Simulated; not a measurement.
# Calculations on ZrNH4OCl2F

**1. Relaxation**

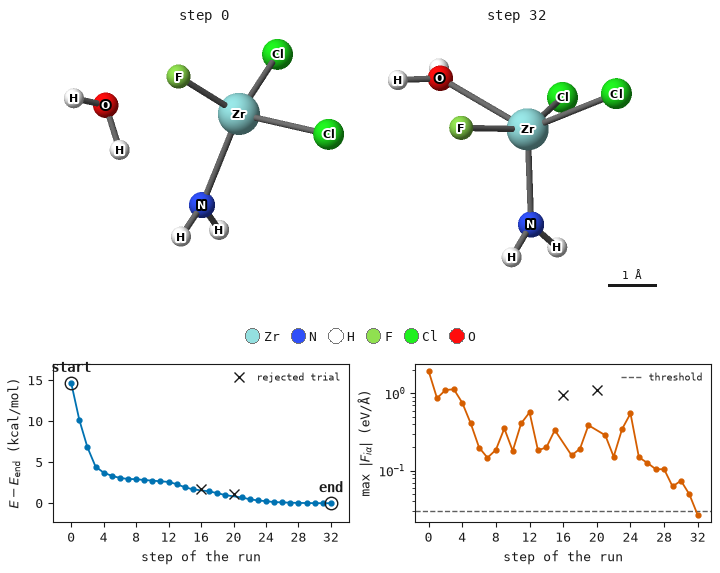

First and last geometry of a relaxation of ZrNH4OCl2F, with the history of the run. A ball-and-stick model, seen at a tilt.

The run was meant to prepare an end point of a later path (reaction) calculation, from a guessed geometry; whether the relaxed structure still is that end point isn't judged here.

Theory: RKS B3LYP-D4/def2-SVP. Set-up: no spin polarisation; force threshold 0.03 eV/Å; at most 50 steps.

Question: What do the curves and the structures tell?

Answer: It converged. The largest move after the best rigid fit is that of an H atom, 1.79 Å. By element the largest moves are H 1.79 Å, F 1.24 Å, Cl 1.21 Å, O 0.94 Å, Zr 0.61 Å, N 0.58 Å. Near-neighbour distances that change, for instance: O–Zr 3.256 → 2.308 Å, H–Zr 3.603 → 2.954 Å, N–Zr 2.150 → 2.008 Å, H–Zr 3.018 → 2.926 Å. New bonds form, among them: O–Zr (3.26 → 2.31 Å). Bond angles that change, for instance: F–Zr–Cl 119.8° → 147.9°, N–Zr–Cl 111.4° → 98.2°, N–Zr–F 108.1° → 97.5°. Over 30 accepted moves (32 points after the start) the energy falls by 14.7 kcal/mol. The largest force component goes from 2 to 0.027 eV/Å. The line search rejected the trial steps at points 16, 20 of the run, counted from 0.

| step | E − E(0), kcal/mol | largest force component, eV/Å | note |
| --- | --- | --- | --- |
| 0 | 0.00 | 1.9515 |  |
| 1 | -4.51 | 0.8661 |  |
| 2 | -7.85 | 1.1066 |  |
| 3 | -10.21 | 1.1318 |  |
| 4 | -10.95 | 0.7568 |  |
| 5 | -11.34 | 0.4113 |  |
| 6 | -11.59 | 0.1996 |  |
| 7 | -11.72 | 0.1471 |  |
| 8 | -11.75 | 0.1866 |  |
| 9 | -11.85 | 0.3522 |  |
| 10 | -11.92 | 0.1805 |  |
| 11 | -12.01 | 0.4095 |  |
| 12 | -12.08 | 0.5687 |  |
| 13 | -12.36 | 0.1838 |  |
| 15 | -12.99 | 0.3349 |  |
| 16 | -12.96 | 0.9461 | rejected |
| 17 | -13.24 | 0.1578 |  |
| 18 | -13.45 | 0.1930 |  |
| 19 | -13.70 | 0.3875 |  |
| 20 | -13.51 | 1.0938 | rejected |
| 22 | -14.20 | 0.1519 |  |
| 23 | -14.34 | 0.3462 |  |
| 24 | -14.43 | 0.5505 |  |
| 25 | -14.54 | 0.1490 |  |
| 26 | -14.58 | 0.1264 |  |
| 27 | -14.62 | 0.1048 |  |
| 29 | -14.66 | 0.0626 |  |
| 30 | -14.67 | 0.0743 |  |
| 31 | -14.68 | 0.0495 |  |
| 32 | -14.68 | 0.0265 |  |

Limits of the set-up: the start holds two separate molecules, 2.3 Å apart at their closest, whose relative position is a soft coordinate.

**2. Relaxation**

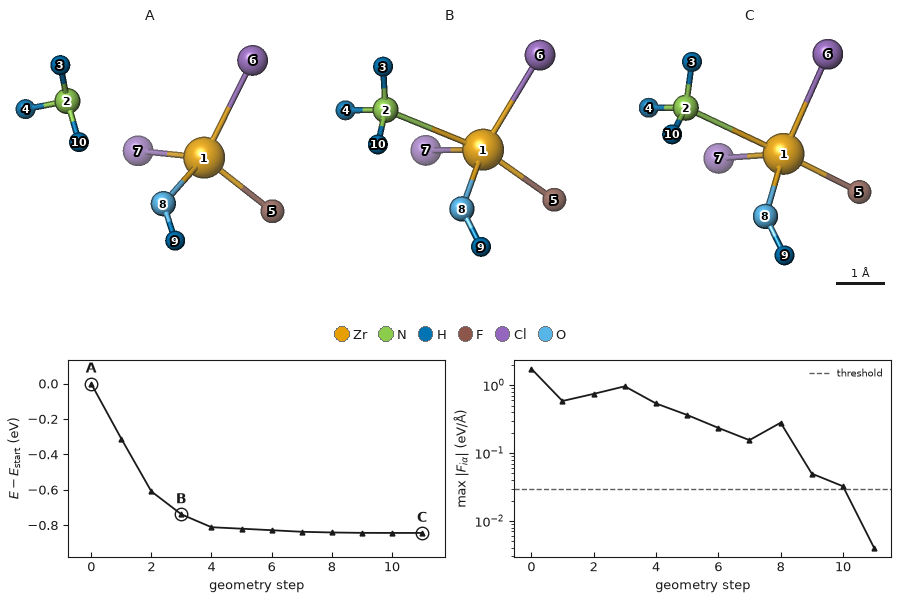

Frames of a relaxation of ZrNH4OCl2F, marked on the history of the run. Style: ball-and-stick. Shown from a free direction.

The run was meant to prepare an end point of a later path (reaction) calculation, from a guessed geometry; whether the relaxed structure still is that end point isn't judged here.

All numbers below come from an electronic-structure code, RKS B3LYP-D4/def2-SVP. Set-up: no spin polarisation; force threshold 0.03 eV/Å; at most 50 steps.

> Describe the path.

Over 11 geometry steps the energy falls by 0.844 eV. Largest force component: 1.7 eV/Å at the start, 0.004 eV/Å at the end. H3 moves most after the best rigid fit: 0.83 Å. Largest moves by element: H 0.83 Å, Cl 0.65 Å, Zr 0.51 Å, F 0.49 Å, N 0.44 Å, O 0.28 Å. Among the contacts that change: Zr1–H3 4.122 → 3.003 Å, Zr1–H4 3.978 → 3.000 Å, Zr1–N2 3.388 → 2.458 Å, Zr1–H10 3.251 → 2.952 Å. New bonds form, among them: Zr1–N2 (3.39 → 2.46 Å). Bond angles that change, for instance: F5–Zr1–O8 104.4° → 98.0°, F5–Zr1–Cl6 105.0° → 98.8°, Cl6–Zr1–Cl7 114.3° → 120.4°. The run took 42 s on 4 threads of Arm Neoverse V1, with other jobs on the host, peak memory 0.36 GiB. From step 0 to 3: H3 moves most (0.58 Å), energy −0.738 eV. From step 3 to 11: Cl6 moves most (0.32 Å), energy −0.105 eV.

Limits of the set-up: the start holds two separate molecules, 2.2 Å apart at their closest, whose relative position is a soft coordinate.

**3. Path**

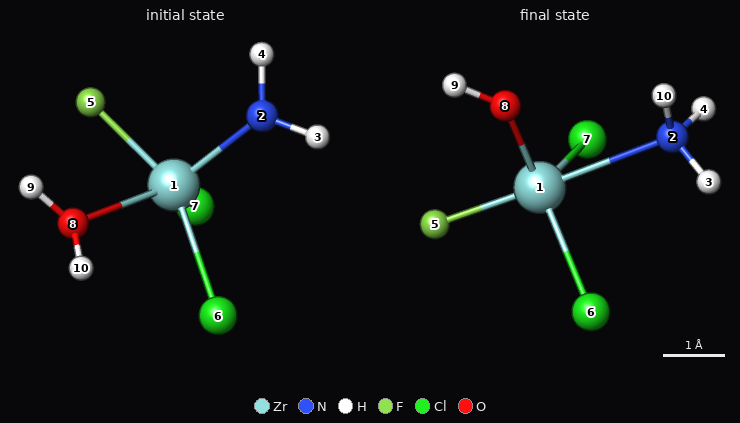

The two relaxed end points of a path for ZrNH4OCl2F. The picture is a ball-and-stick view, seen from a free direction.

All numbers below come from an electronic-structure code, RKS B3LYP-D4/def2-SVP.

Run with 7 movable images; climbing image; force threshold 0.03 eV/Å; iteration limit 60.

Start:
```xyz
10

Zr    0.1015    0.1231    0.5564
N    -0.3721   -0.6056    2.3662
H    -1.2807   -0.5059    2.8177
H     0.2176   -1.2282    2.9179
F     1.9911   -0.3006    0.6007
Cl   -1.6308    1.8374    0.4059
Cl   -0.6217   -1.3612   -1.1591
O     1.2471    2.1263    0.5478
H     2.1855    2.2045    0.7768
H     0.7813    2.9671    0.6699
```

End:
```xyz
10

Zr    0.3182    0.5064    0.0394
N    -0.2928    0.2032    2.4005
H    -1.2545    0.4871    2.5980
H    -0.1873   -0.7654    2.7093
F     0.8423    0.7788   -1.7811
Cl   -1.8709    1.4877   -0.0565
Cl    0.5759   -1.8787    0.1423
O     1.7060    1.5659    0.8803
H     2.4590    2.0927    0.5889
H     0.3229    0.7792    2.9790
```

Q: Predict the minimum-energy path and its barrier.

A: The highest point, image 4, lies 7.6 kcal/mol above the start and 31.2 kcal/mol above the end; the end is at −23.5 kcal/mol relative to the start. A hydrogen atom shifts from one atom to another. Breaking: O8–H10 (0.97 → 1.11 at the top → 2.63 Å). Forming: N2–H10 (4.12 → 1.44 at the top → 1.02 Å). The band is converged. At the top, the vibrational analysis gives one imaginary mode (734i cm⁻¹), as a transition state must have.

Energies of the converged images:

| image | path (Å) | E (kcal/mol) |
| --- | --- | --- |
| 0 | 0.00 | 0.0 |
| 1 | 1.04 | 0.4 |
| 2 | 2.08 | 2.0 |
| 3 | 3.12 | 3.1 |
| 4 | 4.17 | 7.6 |
| 5 | 4.98 | -13.7 |
| 6 | 5.80 | -19.4 |
| 7 | 6.62 | -22.7 |
| 8 | 7.44 | -23.5 |

The geometry at the top of the path:

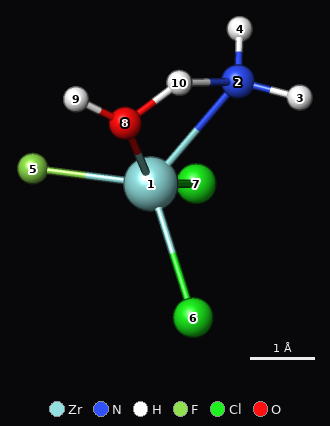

Cost: 5.5 min on 4 threads of Arm Neoverse V1, on a shared host, peak memory 0.36 GiB.
